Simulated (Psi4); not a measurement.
GaCl: energy and gradient calculation

- system: GaCl, SMILES [Cl][Ga]
- method: HF/STO-3G, RHF (Psi4 1.11)

The run did not end well. The geometry comes from this level: PBE0-D4/def2-TZVP.

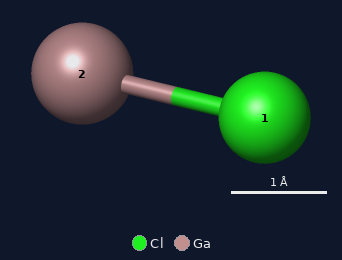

**Figure 1.** The input geometry (ball-and-stick view, seen at a tilt; atoms are numbered from 1 in the order of the input). Sticks mark near contacts. Bond lengths as drawn: Cl–Ga 2.22 Å.

### What the run reported

| quantity | value |
| --- | --- |
| outcome | not converged |
| hardware | 1 thread of Intel Xeon @ 2.50GHz (Skylake/Cascade Lake), 189 GiB of memory available, shared host |
| wall time | 5.1 s |
| peak memory | 0.2 GiB |

### What went wrong

The run did not converge: “Could not converge SCF iterations in 150 iterations.” Its last values are not results. Further notes kept with the run: occupations held by overlap or a lasting level shift; may not be the lowest state.

### Input (calc.in)
```
memory 2200 mb

molecule m {
  0 1
  Cl     0.00000000     0.00000000    -0.04452195
  Ga     0.00000000     0.00000000     4.14258202
  units bohr
  symmetry c1
}

set {
  basis STO-3G
  puream true
  e_convergence 1e-09
  d_convergence 1e-06
  scf_type pk
  level_shift 0.3
  level_shift_cutoff 1e-09
  maxiter 150
}

E, wfn = gradient("scf", return_wfn=True)
oeprop(wfn, "WIBERG_LOWDIN_INDICES", "DIPOLE", "MULLIKEN_CHARGES", title="SCF")
```

Run as:
```bash
psi4 -n 1 calc.in calc.out
```

### What the program printed
```
Psi4 1.11 release

gradient() will perform analytic gradient computation.

   => Loading Basis Set <=

    Name: STO-3G
    Role: ORBITAL
    Keyword: BASIS

         ---------------------------------------------------------
                                   SCF
                              RHF Reference
                        1 Threads,   2098 MiB Core
         ---------------------------------------------------------

  ==> Geometry <==

    Molecular point group: c1
    Full point group: C_inf_v

    Geometry (in Bohr), charge = 0, multiplicity = 1:

       Center              X                  Y                   Z               Mass
    ------------   -----------------  -----------------  -----------------  -----------------
         CL           0.000000000000     0.000000000000    -2.777805826954    34.968852682000
         GA           0.000000000000     0.000000000000     1.409298143046    68.925573500000

  Running in c1 symmetry.

  Rotational constants: A = ************  B =      0.14801  C =      0.14801 [cm^-1]
  Rotational constants: A = ************  B =   4437.29110  C =   4437.29110 [MHz]
  Nuclear repulsion =  125.862649644212212

  Charge       = 0
  Multiplicity = 1
  Electrons    = 48
  Nalpha       = 24
  Nbeta        = 24

  ==> Algorithm <==

  SCF Algorithm Type is PK.
  DIIS enabled.
  MOM disabled.
  Fractional occupation disabled.
  Guess Type is SAD.
  Energy threshold   = 1.00e-09
  Density threshold  = 1.00e-06
  Integral threshold = 1.00e-12

  ==> Primary Basis <==

  Basis Set: STO-3G
    Blend: STO-3G
    Number of shells: 13
    Number of basis functions: 27
    Number of Cartesian functions: 28
    Spherical Harmonics?: true
    Max angular momentum: 2

  ==> Integral Setup <==

  Using in-core PK algorithm.
   Calculation information:
      Number of atoms:                   2
      Number of AO shells:              13
      Number of primitives:             39
      Number of atomic orbitals:        28
      Number of basis functions:        27

      Integral cutoff                 1.00e-12
      Number of threads:                 1

  Performing in-core PK
  Using 143262 doubles for integral storage.
  We computed 3242 shell quartets total.
  Whereas there are 4186 unique shell quartets.

  ==> DiskJK: Disk-Based J/K Matrices <==

    J tasked:                  Yes
    K tasked:                  Yes
    wK tasked:                  No
    Memory [MiB]:             1573
    Schwarz Cutoff:          1E-12

  Minimum eigenvalue in the overlap matrix is 3.8337755610E-01.
  Reciprocal condition number of the overlap matrix is 2.2715423406E-01.
    Using symmetric orthogonalization.

  ==> Pre-Iterations <==

  SCF Guess: Superposition of Atomic Densities via on-the-fly atomic UHF (no occupation information).

   -------------------------
    Irrep   Nso     Nmo
   -------------------------
     A         27      27
   -------------------------
    Total      27      27
   -------------------------

  ==> Iterations <==

                        Total Energy        Delta E     RMS |[F,P]|

   @RHF iter SAD: -2352.32614595047471   -2.35233e+03   0.00000e+00
   @RHF iter   1: -2355.06074373471438   -2.73460e+00   2.67891e-02 DIIS/ADIIS/SHIFT
   @RHF iter   2: -2355.45117927021329   -3.90436e-01   3.06141e-03 DIIS/ADIIS/SHIFT
   @RHF iter   3: -2355.46160282260826   -1.04236e-02   1.79594e-03 DIIS/ADIIS/SHIFT
   @RHF iter   4: -2355.46741913612732   -5.81631e-03   1.22165e-03 DIIS/ADIIS/SHIFT
   @RHF iter   5: -2355.47154335691721   -4.12422e-03   4.40158e-04 DIIS/ADIIS/SHIFT
   @RHF iter   6: -2355.47200422011701   -4.60863e-04   2.07546e-04 DIIS/ADIIS/SHIFT
   @RHF iter   7: -2355.47210233517808   -9.81151e-05   1.20532e-04 DIIS/ADIIS/SHIFT
   @RHF iter   8: -2355.47213817839202   -3.58432e-05   9.36372e-05 DIIS/SHIFT
   @RHF iter   9: -2355.47216924159011   -3.10632e-05   9.18752e-05 DIIS/SHIFT
[... 131 lines of further cycles ...]
   @RHF iter 141: -2355.47094568109515    9.17159e-04   5.74935e-04 DIIS/ADIIS/SHIFT
   @RHF iter 142: -2355.47163589999082   -6.90219e-04   1.91101e-04 DIIS/ADIIS/SHIFT
   @RHF iter 143: -2355.47176560739035   -1.29707e-04   1.52578e-04 DIIS/ADIIS/SHIFT
   @RHF iter 144: -2355.47171681759346    4.87898e-05   1.37648e-04 DIIS/ADIIS/SHIFT
   @RHF iter 145: -2355.47193808478960   -2.21267e-04   1.09599e-04 DIIS/ADIIS/SHIFT
   @RHF iter 146: -2355.47186426460212    7.38202e-05   1.08632e-04 DIIS/ADIIS/SHIFT
   @RHF iter 147: -2355.47135825686792    5.06008e-04   3.56862e-04 DIIS/ADIIS/SHIFT
   @RHF iter 148: -2355.47161736154112   -2.59105e-04   1.55722e-04 DIIS/ADIIS/SHIFT
   @RHF iter 149: -2355.47172646188255   -1.09100e-04   1.30328e-04 DIIS/ADIIS/SHIFT
   @RHF iter 150: -2355.47178525084837   -5.87890e-05   1.29692e-04 DIIS/ADIIS/SHIFT

PsiException: Could not converge SCF iterations in 150 iterations.

  Failed to converge.

psi4.driver.p4util.exceptions.SCFConvergenceError: Could not converge SCF iterations in 150 iterations.

Printing out the relevant lines from the Psithon --> Python processed input file:
    core.set_global_option("D_CONVERGENCE", 1e-06)
    core.set_global_option("SCF_TYPE", "pk")
    core.set_global_option("LEVEL_SHIFT", 0.3)
    core.set_global_option("LEVEL_SHIFT_CUTOFF", 1e-09)
    core.set_global_option("MAXITER", 150)
--> E, wfn = gradient("scf", return_wfn=True)
    oeprop(wfn, "WIBERG_LOWDIN_INDICES", "DIPOLE", "MULLIKEN_CHARGES", title="SCF")

!-------------------------------------------------------!
!                                                       !
!  Could not converge SCF iterations in 150 iterations. !
!                                                       !
!-------------------------------------------------------!

    Psi4 run time: 0:00:03.04
```
